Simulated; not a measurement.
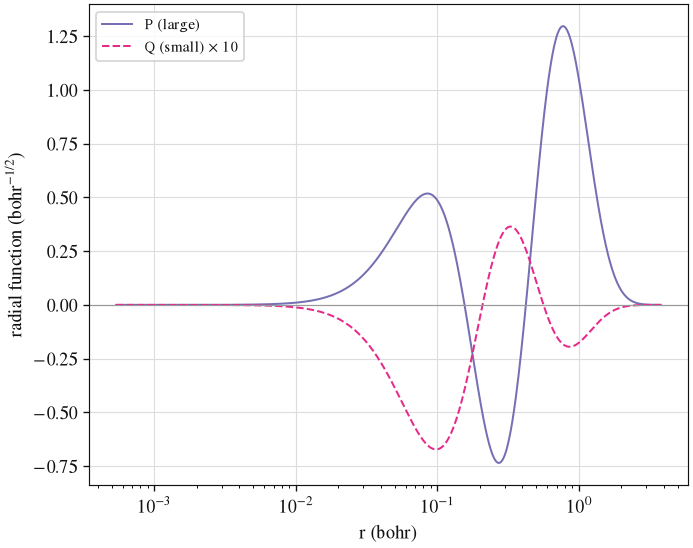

The Np¹⁴⁺ ion; electrons: [Xe] 4f14 5d10 6s1. All numbers are computed, not measured: Dirac Kohn-Sham, PBEsol, spin-unpolarised, spherical densities, finite nucleus (the in-house radial solver).

The plot shows the large and small radial components of the 5d5/2 spinor.

### What does the plot show?

The spinor has κ = −3: the large component has l = 2 and 2 radial nodes (r = 0.156 and 0.424 bohr), the small one has l = 3. The small component carries 0.081 % of the norm; ⟨r⟩ = 0.832 bohr and the eigenvalue is −321.9 eV.

The run behind this took 0.16 s of wall time on one thread (processor not recorded).
